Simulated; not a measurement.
# BFH3: the cost of one run

Program: an electronic-structure code. Level of theory: UKS B3LYP-D4/def2-TZVP. These are calculated values, not measurements.

## Step 1: The starting structure

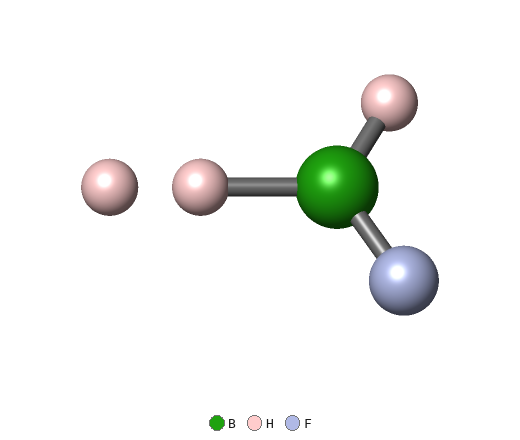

The starting structure, seen from a chosen angle (boron green, hydrogen pink, fluorine light blue).

Coordinates:

```xyz
5

B     0.0000    0.0000    0.0000
H     0.0000    0.0000    1.4400
F     1.1431    0.0000   -0.6600
H    -1.0305    0.0000   -0.5950
H     0.0000    0.0000    2.4000
```

## Step 2: A restrained relaxation towards end A

Springs on the bonds that form and break draw the guess towards this end; the thresholds are loose.

input.yaml

```yaml
crystal:
  periodic: [false, false, false]
  atoms:
    - { symbol: B, position_ang: [0.0, 0.0, 0.0] }
    - { symbol: H, position_ang: [0.0, 0.0, 1.44] }
    - { symbol: F, position_ang: [1.1431, 0.0, -0.66] }
    - { symbol: H, position_ang: [-1.0305, 0.0, -0.595] }
    - { symbol: H, position_ang: [0.0, 0.0, 2.4] }
magnetization:
  spin_polarized: true
  initial_magnetization: 1
basis:
  gaussian: { orbitals: def2-TZVP }
hamiltonian:
  xc: b3lyp
  dispersion: d4
relax:
  f_tol: 0.15
  max_steps: 25
  restrain:
    - { distance: [1, 4], at: 1.86, k: 30.0 }
    - { distance: [0, 1], at: 1.19, k: 30.0 }
```

Started as:

```sh
> dft run input.yaml --threads 2 --pin off --max-ram 3072MiB --backend cpu --events-out ev --progress --plain --runs-dir out
```

Q: Estimate wall time and peak memory on 2 threads of Arm Neoverse V2, shared host.

About 5.8 s, with a peak of 0.13 GiB.
